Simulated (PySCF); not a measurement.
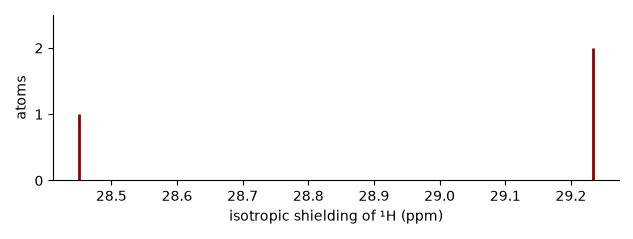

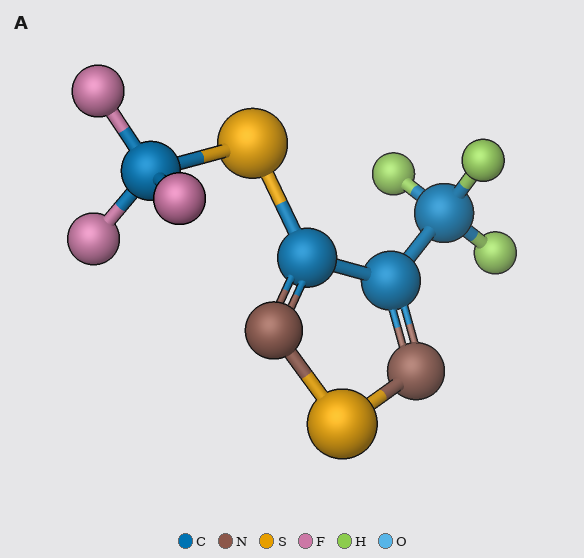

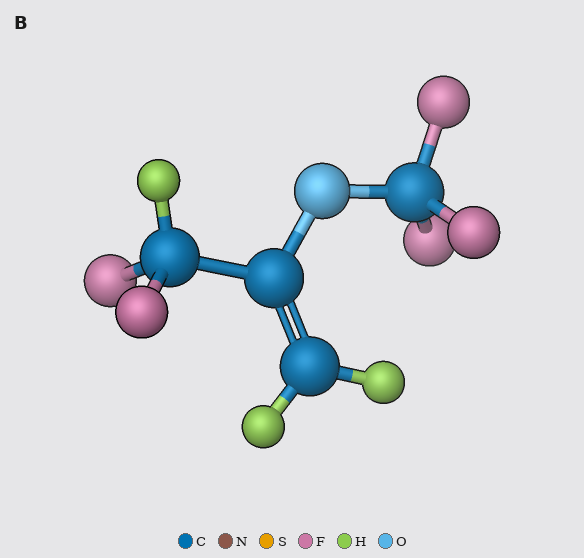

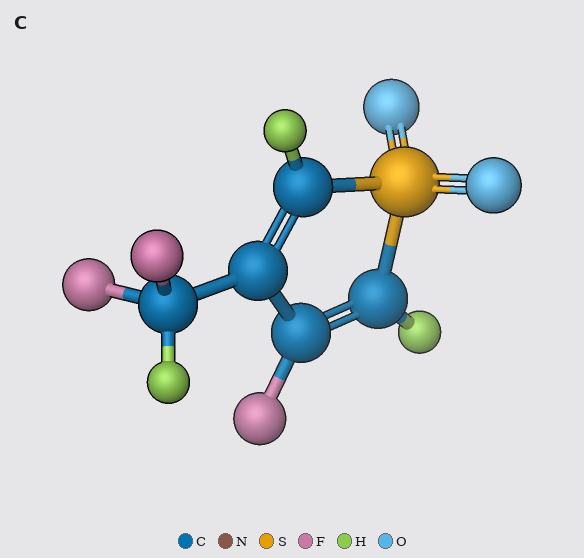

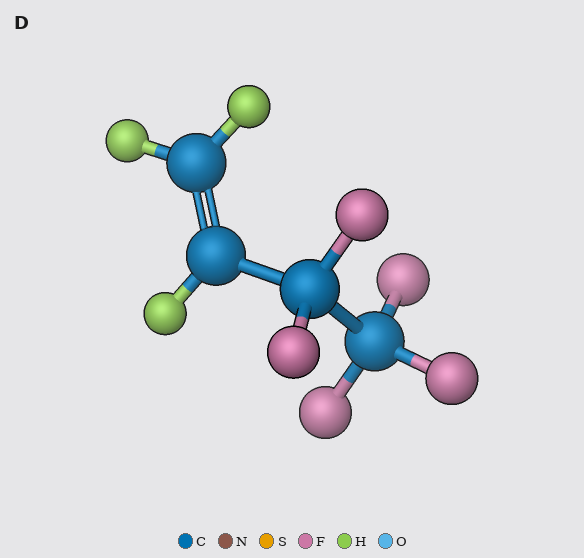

The sticks are computed shieldings of one of the molecules, for one fixed geometry (GFN2-xTB) with near-equal lines merged to their mean. Low shielding means a high chemical shift. Method: GIAO PBE0/pcSseg-1 NMR shielding, non-relativistic, gas phase (PySCF 2.14.0).

Match the spectrum to a structure.

A, `Cc1nsnc1SC(F)(F)F`. Its 3 H atoms give lines at 28.45, 29.23 (2 atoms) ppm.

Run times: 4 timed runs behind this (PBE0/pcSseg-1 NMR shielding; inputs of 12 to 14 atoms) took 17 to 39 s of wall time each, on one thread (processor not recorded).
